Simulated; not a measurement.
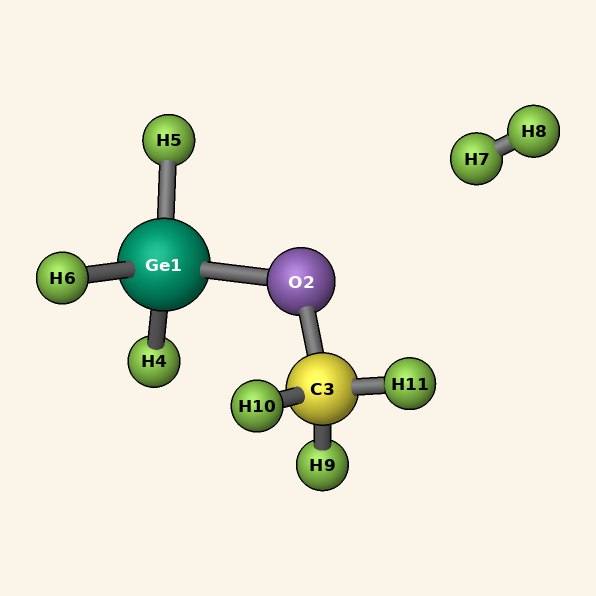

The questions are on Mulliken charges. The computed structure is the end point of a PBE0-D4/def2-TZVP optimisation. Properties computed with RKS PBE0-D4/def2-TZVP.

### Which atom carries the highest charge (most positive or least negative)?

Ge1 (0.25 e).

### And the lowest?

O2 (−0.40 e).

Give the Mulliken charges atom by atom.

```csv
atom,value (e)
Ge1,0.25
O2,−0.40
C3,−0.20
H4,−0.01
H5,0.01
H6,−0.01
H7,0.01
H8,−0.03
H9,0.11
H10,0.11
H11,0.13
```

Mulliken values depend strongly on the basis set and can even reverse the polarity of a bond.

Run time: a run of the PBE0-D4/def2-TZVP calculation behind this (11 atoms in its input) took 2.2 min on 4 threads of Arm Neoverse V1. The host was shared, so the time is rough. The program was a development build.
